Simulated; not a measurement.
Molecular dynamics, with input and output: CH₆BFO (part 1 of 3)

CH₆BFO, computed with RKS LDA/def2-SVP.

It belongs to a series of runs on one base structure; here: dynamics from the highest image of the converged band. Figures and captions count atoms from 1; the log counts them from 0 in places.

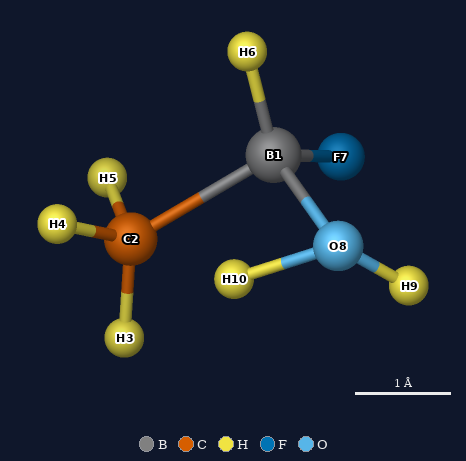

The structure as given in the input (ball-and-stick view, seen at a tilt; atoms are numbered from 1 in the order of the input). Bond lengths as drawn: B–C 1.76 Å, B–F 1.36 Å, B–H 1.22 Å, B–O 1.55 Å, C–H 1.11 to 1.12 Å and H–O 0.98 to 1.26 Å.

## The input
```yaml
crystal:
  periodic: [false, false, false]
  atoms:
    - { symbol: B, position_ang: [0.08062, -0.348864, 0.186016] }
    - { symbol: C, position_ang: [-0.029786, -0.039028, 1.915063] }
    - { symbol: H, position_ang: [-0.906435, -0.30971, 2.551586] }
    - { symbol: H, position_ang: [0.910179, -0.171477, 2.486292] }
    - { symbol: H, position_ang: [-0.16141, 1.0445, 1.712536] }
    - { symbol: H, position_ang: [1.177234, 0.039345, -0.193897] }
    - { symbol: F, position_ang: [-1.022775, 0.162358, -0.42764] }
    - { symbol: O, position_ang: [-0.043591, -1.889171, 0.216697] }
    - { symbol: H, position_ang: [-0.920945, -2.096276, -0.169455] }
    - { symbol: H, position_ang: [-0.186589, -1.258074, 1.294502] }
basis:
  gaussian: { orbitals: def2-SVP }
hamiltonian:
  xc: lda
md:
  timestep: 0.5
  n_steps: 200
  ensemble: nve
  temperature: 300.0
  initial_velocities: maxwell_boltzmann
  seed: 7313
```

Run on 2 threads of Arm Neoverse V2, 24 GiB of memory available, shared host.

Launch command:
```bash
dft run input.yaml --threads 2 --pin off --max-ram 3072MiB --backend cpu --events-out ev --progress --plain --runs-dir out
```

## What the program printed
```
Engine: dft, aarch64-unknown-linux-gnu
Functional definition: SPW92
  exchange = slater_x
  correlation = pw_c
951 factors; their error is unknown
mean field evaluation 1: about -6511.5838 eV, gradient 6.4e1 eV
mean field evaluation 2: about -6499.4469 eV, gradient 9.8e1 eV
mean field evaluation 4: about -6520.2636 eV, gradient 6.4e0 eV
mean field evaluation 8: about -6520.3485 eV, gradient 1.5e-1 eV
mean field evaluation 16: about -6520.3134 eV, gradient 1.2e-4 eV
mean field -6520.31338244 eV, -239.6170971775 hartree, gradient 6.4e-5 eV, S^2 0.000000; 0 other end points of the search recorded, 0 dependent functions left out
the calculation of the forces begins
reference -6520.31341187 eV, -239.6170982591 hartree; 17, 17 occupied and 69, 69 virtual orbitals, 951 factors
md step     0: t =     0.00 fs  T =   300.0 K  F+E_penalty+E_count = -6520.31338244 eV  E_kin = 0.310224 eV  conserved = -6520.00315844 eV  (27 SCF iters)
these checks for a lower state are left out or cut short: starts, cluster_reference, orbital_swaps, neighbouring_geometries, increment
951 factors; their error is unknown
mean field -6520.30557592 eV, -239.6168102934 hartree, gradient 2.1e-5 eV, S^2 0.000000; 0 other end points of the search recorded, 0 dependent functions left out
the calculation of the forces begins
reference -6520.30560531 eV, -239.6168113734 hartree; 17, 17 occupied and 69, 69 virtual orbitals, 951 factors
md step     1: t =     0.50 fs  T =   292.6 K  F+E_penalty+E_count = -6520.30557592 eV  E_kin = 0.302528 eV  conserved = -6520.00304763 eV  (30 SCF iters)
[... from here on the SCF iterations and repeated set-up lines of each step are left out, up to the last step ...]
md step     2: t =     1.00 fs  T =   272.4 K  F+E_penalty+E_count = -6520.28428708 eV  E_kin = 0.281635 eV  conserved = -6520.00265212 eV  (30 SCF iters)
md step     3: t =     1.50 fs  T =   245.3 K  F+E_penalty+E_count = -6520.25577475 eV  E_kin = 0.253647 eV  conserved = -6520.00212758 eV  (29 SCF iters)
md step     4: t =     2.00 fs  T =   219.0 K  F+E_penalty+E_count = -6520.22817377 eV  E_kin = 0.226448 eV  conserved = -6520.00172599 eV  (30 SCF iters)
md step     5: t =     2.50 fs  T =   199.3 K  F+E_penalty+E_count = -6520.20769201 eV  E_kin = 0.206059 eV  conserved = -6520.00163321 eV  (30 SCF iters)
md step     6: t =     3.00 fs  T =   187.6 K  F+E_penalty+E_count = -6520.19583686 eV  E_kin = 0.194001 eV  conserved = -6520.00183607 eV  (30 SCF iters)
md step     7: t =     3.50 fs  T =   181.3 K  F+E_penalty+E_count = -6520.18958250 eV  E_kin = 0.187434 eV  conserved = -6520.00214877 eV  (29 SCF iters)
md step     8: t =     4.00 fs  T =   175.8 K  F+E_penalty+E_count = -6520.18411027 eV  E_kin = 0.181746 eV  conserved = -6520.00236379 eV  (30 SCF iters)
md step     9: t =     4.50 fs  T =   167.9 K  F+E_penalty+E_count = -6520.17596658 eV  E_kin = 0.173592 eV  conserved = -6520.00237507 eV  (30 SCF iters)
md step    10: t =     5.00 fs  T =   157.2 K  F+E_penalty+E_count = -6520.16477565 eV  E_kin = 0.162577 eV  conserved = -6520.00219823 eV  (31 SCF iters)
md step    11: t =     5.50 fs  T =   146.2 K  F+E_penalty+E_count = -6520.15310897 eV  E_kin = 0.151188 eV  conserved = -6520.00192126 eV  (32 SCF iters)
md step    12: t =     6.00 fs  T =   138.8 K  F+E_penalty+E_count = -6520.14518495 eV  E_kin = 0.143536 eV  conserved = -6520.00164869 eV  (32 SCF iters)
md step    13: t =     6.50 fs  T =   139.0 K  F+E_penalty+E_count = -6520.14525108 eV  E_kin = 0.143784 eV  conserved = -6520.00146727 eV  (30 SCF iters)
md step    14: t =     7.00 fs  T =   149.7 K  F+E_penalty+E_count = -6520.15620706 eV  E_kin = 0.154774 eV  conserved = -6520.00143331 eV  (30 SCF iters)
md step    15: t =     7.50 fs  T =   171.3 K  F+E_penalty+E_count = -6520.17871226 eV  E_kin = 0.177144 eV  conserved = -6520.00156850 eV  (30 SCF iters)
md step    16: t =     8.00 fs  T =   202.1 K  F+E_penalty+E_count = -6520.21087515 eV  E_kin = 0.209021 eV  conserved = -6520.00185403 eV  (30 SCF iters)
md step    17: t =     8.50 fs  T =   238.3 K  F+E_penalty+E_count = -6520.24861287 eV  E_kin = 0.246390 eV  conserved = -6520.00222325 eV  (29 SCF iters)
md step    18: t =     9.00 fs  T =   274.8 K  F+E_penalty+E_count = -6520.28676593 eV  E_kin = 0.284205 eV  conserved = -6520.00256121 eV  (30 SCF iters)
md step    19: t =     9.50 fs  T =   307.7 K  F+E_penalty+E_count = -6520.32090586 eV  E_kin = 0.318174 eV  conserved = -6520.00273150 eV  (30 SCF iters)
md step    20: t =    10.00 fs  T =   335.3 K  F+E_penalty+E_count = -6520.34935957 eV  E_kin = 0.346719 eV  conserved = -6520.00264030 eV  (30 SCF iters)
md step    21: t =    10.50 fs  T =   359.9 K  F+E_penalty+E_count = -6520.37444297 eV  E_kin = 0.372124 eV  conserved = -6520.00231859 eV  (30 SCF iters)
md step    22: t =    11.00 fs  T =   386.6 K  F+E_penalty+E_count = -6520.40174300 eV  E_kin = 0.399790 eV  conserved = -6520.00195338 eV  (30 SCF iters)
md step    23: t =    11.50 fs  T =   421.0 K  F+E_penalty+E_count = -6520.43711934 eV  E_kin = 0.435311 eV  conserved = -6520.00180807 eV  (30 SCF iters)
md step    24: t =    12.00 fs  T =   464.9 K  F+E_penalty+E_count = -6520.48275427 eV  E_kin = 0.480707 eV  conserved = -6520.00204705 eV  (29 SCF iters)
md step    25: t =    12.50 fs  T =   514.7 K  F+E_penalty+E_count = -6520.53484412 eV  E_kin = 0.532249 eV  conserved = -6520.00259484 eV  (28 SCF iters)
md step    26: t =    13.00 fs  T =   562.5 K  F+E_penalty+E_count = -6520.58488748 eV  E_kin = 0.581717 eV  conserved = -6520.00317028 eV  (29 SCF iters)
md step    27: t =    13.50 fs  T =   600.0 K  F+E_penalty+E_count = -6520.62396704 eV  E_kin = 0.620481 eV  conserved = -6520.00348591 eV  (28 SCF iters)
md step    28: t =    14.00 fs  T =   622.5 K  F+E_penalty+E_count = -6520.64710793 eV  E_kin = 0.643676 eV  conserved = -6520.00343201 eV  (29 SCF iters)
md step    29: t =    14.50 fs  T =   630.5 K  F+E_penalty+E_count = -6520.65503893 eV  E_kin = 0.651944 eV  conserved = -6520.00309465 eV  (28 SCF iters)
md step    30: t =    15.00 fs  T =   628.9 K  F+E_penalty+E_count = -6520.65300921 eV  E_kin = 0.650362 eV  conserved = -6520.00264708 eV  (28 SCF iters)
md step    31: t =    15.50 fs  T =   624.6 K  F+E_penalty+E_count = -6520.64816770 eV  E_kin = 0.645924 eV  conserved = -6520.00224366 eV  (28 SCF iters)
md step    32: t =    16.00 fs  T =   623.9 K  F+E_penalty+E_count = -6520.64709833 eV  E_kin = 0.645118 eV  conserved = -6520.00198016 eV  (28 SCF iters)
md step    33: t =    16.50 fs  T =   630.8 K  F+E_penalty+E_count = -6520.65420839 eV  E_kin = 0.652308 eV  conserved = -6520.00189998 eV  (28 SCF iters)
md step    34: t =    17.00 fs  T =   646.9 K  F+E_penalty+E_count = -6520.67095275 eV  E_kin = 0.668943 eV  conserved = -6520.00200978 eV  (28 SCF iters)
md step    35: t =    17.50 fs  T =   670.6 K  F+E_penalty+E_count = -6520.69570094 eV  E_kin = 0.693418 eV  conserved = -6520.00228245 eV  (27 SCF iters)
md step    36: t =    18.00 fs  T =   697.8 K  F+E_penalty+E_count = -6520.72419507 eV  E_kin = 0.721545 eV  conserved = -6520.00265038 eV  (27 SCF iters)
md step    37: t =    18.50 fs  T =   723.0 K  F+E_penalty+E_count = -6520.75067113 eV  E_kin = 0.747669 eV  conserved = -6520.00300240 eV  (28 SCF iters)
md step    38: t =    19.00 fs  T =   741.2 K  F+E_penalty+E_count = -6520.76964401 eV  E_kin = 0.766443 eV  conserved = -6520.00320074 eV  (27 SCF iters)
md step    39: t =    19.50 fs  T =   749.4 K  F+E_penalty+E_count = -6520.77805018 eV  E_kin = 0.774922 eV  conserved = -6520.00312834 eV  (29 SCF iters)
md step    40: t =    20.00 fs  T =   748.7 K  F+E_penalty+E_count = -6520.77699426 eV  E_kin = 0.774232 eV  conserved = -6520.00276219 eV  (28 SCF iters)
md step    41: t =    20.50 fs  T =   744.4 K  F+E_penalty+E_count = -6520.77197381 eV  E_kin = 0.769723 eV  conserved = -6520.00225090 eV  (29 SCF iters)
md step    42: t =    21.00 fs  T =   743.3 K  F+E_penalty+E_count = -6520.77050418 eV  E_kin = 0.768586 eV  conserved = -6520.00191865 eV  (29 SCF iters)
md step    43: t =    21.50 fs  T =   749.6 K  F+E_penalty+E_count = -6520.77728302 eV  E_kin = 0.775197 eV  conserved = -6520.00208624 eV  (28 SCF iters)
md step    44: t =    22.00 fs  T =   760.9 K  F+E_penalty+E_count = -6520.78963972 eV  E_kin = 0.786873 eV  conserved = -6520.00276675 eV  (28 SCF iters)
md step    45: t =    22.50 fs  T =   767.8 K  F+E_penalty+E_count = -6520.79751627 eV  E_kin = 0.793945 eV  conserved = -6520.00357085 eV  (28 SCF iters)
md step    46: t =    23.00 fs  T =   759.3 K  F+E_penalty+E_count = -6520.78915717 eV  E_kin = 0.785153 eV  conserved = -6520.00400414 eV  (28 SCF iters)
md step    47: t =    23.50 fs  T =   729.6 K  F+E_penalty+E_count = -6520.75833671 eV  E_kin = 0.754499 eV  conserved = -6520.00383751 eV  (28 SCF iters)
md step    48: t =    24.00 fs  T =   681.4 K  F+E_penalty+E_count = -6520.70784199 eV  E_kin = 0.704647 eV  conserved = -6520.00319476 eV  (28 SCF iters)
md step    49: t =    24.50 fs  T =   624.1 K  F+E_penalty+E_count = -6520.64775135 eV  E_kin = 0.645360 eV  conserved = -6520.00239089 eV  (27 SCF iters)
md step    50: t =    25.00 fs  T =   569.6 K  F+E_penalty+E_count = -6520.59070366 eV  E_kin = 0.588968 eV  conserved = -6520.00173563 eV  (28 SCF iters)
md step    51: t =    25.50 fs  T =   527.7 K  F+E_penalty+E_count = -6520.54707603 eV  E_kin = 0.545654 eV  conserved = -6520.00142186 eV  (28 SCF iters)
md step    52: t =    26.00 fs  T =   503.2 K  F+E_penalty+E_count = -6520.52189029 eV  E_kin = 0.520394 eV  conserved = -6520.00149622 eV  (29 SCF iters)
md step    53: t =    26.50 fs  T =   495.2 K  F+E_penalty+E_count = -6520.51398072 eV  E_kin = 0.512092 eV  conserved = -6520.00188919 eV  (28 SCF iters)
md step    54: t =    27.00 fs  T =   497.6 K  F+E_penalty+E_count = -6520.51703194 eV  E_kin = 0.514565 eV  conserved = -6520.00246648 eV  (29 SCF iters)
md step    55: t =    27.50 fs  T =   501.6 K  F+E_penalty+E_count = -6520.52173425 eV  E_kin = 0.518669 eV  conserved = -6520.00306550 eV  (29 SCF iters)
md step    56: t =    28.00 fs  T =   498.0 K  F+E_penalty+E_count = -6520.51847651 eV  E_kin = 0.514973 eV  conserved = -6520.00350382 eV  (29 SCF iters)
md step    57: t =    28.50 fs  T =   480.4 K  F+E_penalty+E_count = -6520.50036240 eV  E_kin = 0.496779 eV  conserved = -6520.00358331 eV  (28 SCF iters)
md step    58: t =    29.00 fs  T =   447.9 K  F+E_penalty+E_count = -6520.46633024 eV  E_kin = 0.463180 eV  conserved = -6520.00314998 eV  (26 SCF iters)
md step    59: t =    29.50 fs  T =   407.2 K  F+E_penalty+E_count = -6520.42333756 eV  E_kin = 0.421092 eV  conserved = -6520.00224555 eV  (28 SCF iters)
md step    60: t =    30.00 fs  T =   371.4 K  F+E_penalty+E_count = -6520.38534612 eV  E_kin = 0.384086 eV  conserved = -6520.00126051 eV  (29 SCF iters)
md step    61: t =    30.50 fs  T =   354.3 K  F+E_penalty+E_count = -6520.36717487 eV  E_kin = 0.366360 eV  conserved = -6520.00081443 eV  (30 SCF iters)
md step    62: t =    31.00 fs  T =   361.8 K  F+E_penalty+E_count = -6520.37537116 eV  E_kin = 0.374113 eV  conserved = -6520.00125790 eV  (28 SCF iters)
md step    63: t =    31.50 fs  T =   387.7 K  F+E_penalty+E_count = -6520.40322448 eV  E_kin = 0.400931 eV  conserved = -6520.00229377 eV  (29 SCF iters)
md step    64: t =    32.00 fs  T =   417.6 K  F+E_penalty+E_count = -6520.43506375 eV  E_kin = 0.431816 eV  conserved = -6520.00324816 eV  (30 SCF iters)
md step    65: t =    32.50 fs  T =   437.5 K  F+E_penalty+E_count = -6520.45609227 eV  E_kin = 0.452435 eV  conserved = -6520.00365685 eV  (29 SCF iters)
md step    66: t =    33.00 fs  T =   441.0 K  F+E_penalty+E_count = -6520.45952292 eV  E_kin = 0.456026 eV  conserved = -6520.00349741 eV  (29 SCF iters)
md step    67: t =    33.50 fs  T =   429.7 K  F+E_penalty+E_count = -6520.44734507 eV  E_kin = 0.444336 eV  conserved = -6520.00300901 eV  (29 SCF iters)
md step    68: t =    34.00 fs  T =   410.5 K  F+E_penalty+E_count = -6520.42695687 eV  E_kin = 0.424508 eV  conserved = -6520.00244919 eV  (28 SCF iters)
md step    69: t =    34.50 fs  T =   391.8 K  F+E_penalty+E_count = -6520.40719029 eV  E_kin = 0.405202 eV  conserved = -6520.00198810 eV  (28 SCF iters)
md step    70: t =    35.00 fs  T =   380.8 K  F+E_penalty+E_count = -6520.39547110 eV  E_kin = 0.393750 eV  conserved = -6520.00172152 eV  (28 SCF iters)
md step    71: t =    35.50 fs  T =   381.4 K  F+E_penalty+E_count = -6520.39612511 eV  E_kin = 0.394414 eV  conserved = -6520.00171152 eV  (28 SCF iters)
md step    72: t =    36.00 fs  T =   393.9 K  F+E_penalty+E_count = -6520.40932373 eV  E_kin = 0.407326 eV  conserved = -6520.00199731 eV  (29 SCF iters)
md step    73: t =    36.50 fs  T =   413.9 K  F+E_penalty+E_count = -6520.43055145 eV  E_kin = 0.427995 eV  conserved = -6520.00255658 eV  (28 SCF iters)
md step    74: t =    37.00 fs  T =   433.2 K  F+E_penalty+E_count = -6520.45116239 eV  E_kin = 0.447921 eV  conserved = -6520.00324141 eV  (29 SCF iters)
md step    75: t =    37.50 fs  T =   442.1 K  F+E_penalty+E_count = -6520.46089539 eV  E_kin = 0.457141 eV  conserved = -6520.00375466 eV  (29 SCF iters)
md step    76: t =    38.00 fs  T =   434.0 K  F+E_penalty+E_count = -6520.45253773 eV  E_kin = 0.448793 eV  conserved = -6520.00374508 eV  (29 SCF iters)
md step    77: t =    38.50 fs  T =   410.1 K  F+E_penalty+E_count = -6520.42709861 eV  E_kin = 0.424040 eV  conserved = -6520.00305824 eV  (27 SCF iters)
md step    78: t =    39.00 fs  T =   380.7 K  F+E_penalty+E_count = -6520.39569932 eV  E_kin = 0.393694 eV  conserved = -6520.00200527 eV  (28 SCF iters)
md step    79: t =    39.50 fs  T =   360.9 K  F+E_penalty+E_count = -6520.37450971 eV  E_kin = 0.373213 eV  conserved = -6520.00129685 eV  (28 SCF iters)
md step    80: t =    40.00 fs  T =   360.4 K  F+E_penalty+E_count = -6520.37416579 eV  E_kin = 0.372699 eV  conserved = -6520.00146713 eV  (27 SCF iters)
md step    81: t =    40.50 fs  T =   376.9 K  F+E_penalty+E_count = -6520.39205104 eV  E_kin = 0.389719 eV  conserved = -6520.00233249 eV  (28 SCF iters)
md step    82: t =    41.00 fs  T =   398.2 K  F+E_penalty+E_count = -6520.41493224 eV  E_kin = 0.411738 eV  conserved = -6520.00319422 eV  (28 SCF iters)
md step    83: t =    41.50 fs  T =   411.6 K  F+E_penalty+E_count = -6520.42916330 eV  E_kin = 0.425652 eV  conserved = -6520.00351119 eV  (27 SCF iters)
md step    84: t =    42.00 fs  T =   411.7 K  F+E_penalty+E_count = -6520.42900034 eV  E_kin = 0.425766 eV  conserved = -6520.00323453 eV  (27 SCF iters)
md step    85: t =    42.50 fs  T =   401.5 K  F+E_penalty+E_count = -6520.41783987 eV  E_kin = 0.415197 eV  conserved = -6520.00264249 eV  (27 SCF iters)
md step    86: t =    43.00 fs  T =   389.0 K  F+E_penalty+E_count = -6520.40431308 eV  E_kin = 0.402258 eV  conserved = -6520.00205546 eV  (29 SCF iters)
md step    87: t =    43.50 fs  T =   382.6 K  F+E_penalty+E_count = -6520.39737495 eV  E_kin = 0.395690 eV  conserved = -6520.00168463 eV  (28 SCF iters)
md step    88: t =    44.00 fs  T =   388.0 K  F+E_penalty+E_count = -6520.40284360 eV  E_kin = 0.401227 eV  conserved = -6520.00161673 eV  (28 SCF iters)
md step    89: t =    44.50 fs  T =   406.2 K  F+E_penalty+E_count = -6520.42184646 eV  E_kin = 0.419998 eV  conserved = -6520.00184882 eV  (29 SCF iters)
md step    90: t =    45.00 fs  T =   433.7 K  F+E_penalty+E_count = -6520.45075749 eV  E_kin = 0.448438 eV  conserved = -6520.00231950 eV  (28 SCF iters)
md step    91: t =    45.50 fs  T =   463.5 K  F+E_penalty+E_count = -6520.48217516 eV  E_kin = 0.479256 eV  conserved = -6520.00291886 eV  (27 SCF iters)
md step    92: t =    46.00 fs  T =   486.7 K  F+E_penalty+E_count = -6520.50676731 eV  E_kin = 0.503287 eV  conserved = -6520.00348041 eV  (28 SCF iters)
md step    93: t =    46.50 fs  T =   495.4 K  F+E_penalty+E_count = -6520.51604672 eV  E_kin = 0.512273 eV  conserved = -6520.00377394 eV  (29 SCF iters)
md step    94: t =    47.00 fs  T =   485.9 K  F+E_penalty+E_count = -6520.50602684 eV  E_kin = 0.502467 eV  conserved = -6520.00356028 eV  (29 SCF iters)
md step    95: t =    47.50 fs  T =   462.2 K  F+E_penalty+E_count = -6520.48074239 eV  E_kin = 0.477974 eV  conserved = -6520.00276854 eV  (29 SCF iters)
md step    96: t =    48.00 fs  T =   436.3 K  F+E_penalty+E_count = -6520.45287431 eV  E_kin = 0.451139 eV  conserved = -6520.00173486 eV  (28 SCF iters)
md step    97: t =    48.50 fs  T =   422.7 K  F+E_penalty+E_count = -6520.43826122 eV  E_kin = 0.437097 eV  conserved = -6520.00116426 eV  (27 SCF iters)
md step    98: t =    49.00 fs  T =   429.2 K  F+E_penalty+E_count = -6520.44542035 eV  E_kin = 0.443856 eV  conserved = -6520.00156439 eV  (28 SCF iters)
md step    99: t =    49.50 fs  T =   450.3 K  F+E_penalty+E_count = -6520.46830831 eV  E_kin = 0.465629 eV  conserved = -6520.00267959 eV  (29 SCF iters)
md step   100: t =    50.00 fs  T =   470.3 K  F+E_penalty+E_count = -6520.49006233 eV  E_kin = 0.486351 eV  conserved = -6520.00371138 eV  (29 SCF iters)
md step   101: t =    50.50 fs  T =   474.4 K  F+E_penalty+E_count = -6520.49464839 eV  E_kin = 0.490593 eV  conserved = -6520.00405582 eV  (28 SCF iters)
md step   102: t =    51.00 fs  T =   456.9 K  F+E_penalty+E_count = -6520.47610222 eV  E_kin = 0.472439 eV  conserved = -6520.00366363 eV  (29 SCF iters)
md step   103: t =    51.50 fs  T =   422.5 K  F+E_penalty+E_count = -6520.43979776 eV  E_kin = 0.436946 eV  conserved = -6520.00285158 eV  (28 SCF iters)
md step   104: t =    52.00 fs  T =   382.9 K  F+E_penalty+E_count = -6520.39797057 eV  E_kin = 0.395980 eV  conserved = -6520.00199019 eV  (29 SCF iters)
md step   105: t =    52.50 fs  T =   350.7 K  F+E_penalty+E_count = -6520.36401383 eV  E_kin = 0.362670 eV  conserved = -6520.00134367 eV  (29 SCF iters)
md step   106: t =    53.00 fs  T =   335.7 K  F+E_penalty+E_count = -6520.34816223 eV  E_kin = 0.347109 eV  conserved = -6520.00105319 eV  (29 SCF iters)
md step   107: t =    53.50 fs  T =   342.2 K  F+E_penalty+E_count = -6520.35506443 eV  E_kin = 0.353896 eV  conserved = -6520.00116796 eV  (29 SCF iters)
```

Cost: the LDA/def2-SVP dynamics run behind this (10 atoms in its input) took 2.1 min (wall time) on 2 threads of Arm Neoverse V2. The machine was shared, and the program was a development build.
